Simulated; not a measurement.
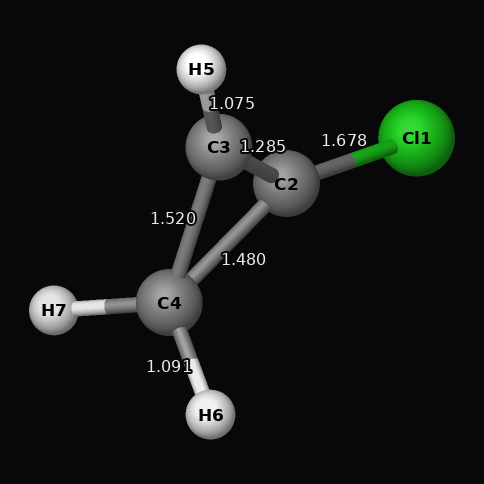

Bond lengths are marked in Å; every bond is drawn as one stick. The geometry was computed by an optimisation with PBE0-D4/def2-TZVP. No frequency run is at hand to confirm it as a minimum.

Question: Which of the marked bonds are single, double, triple or aromatic?

Answer: Cl1–C2 single; C2–C3 double; C2–C4 single; C3–C4 single; C3–H5 single; C4–H6 single.

Question: Write the SMILES.

Answer: ClC1=CC1

Run time: the PBE0-D4/def2-TZVP relaxation behind this (7 atoms in its input) took 20 s on 2 threads of Arm Neoverse V1. The host was shared, and the program was a development build.
